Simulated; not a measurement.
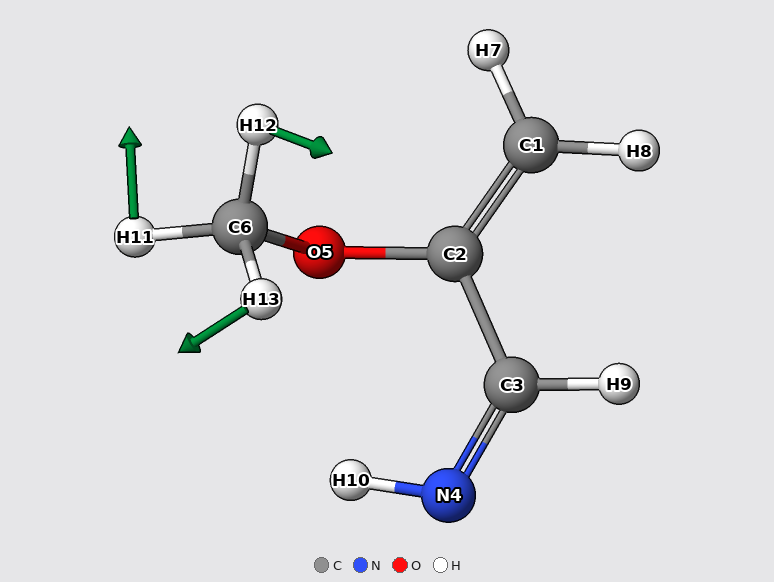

The arrows show one normal mode. Harmonic vibrations computed with RKS PBE0-D4/def2-TZVP at a stationary point of the same level.

What kind of motion is it?

A torsion or out-of-plane motion in which bond lengths and bond angles hardly change.

Estimate its harmonic wavenumber.

164 cm⁻¹; it is mode 2 of 33 counted from the lowest.

Run time: the PBE0-D4/def2-TZVP vibrational analysis behind this (13 atoms in its input) took 3.8 min of wall time on 4 threads of Arm Neoverse V1. The host was shared, and the program was a development build.
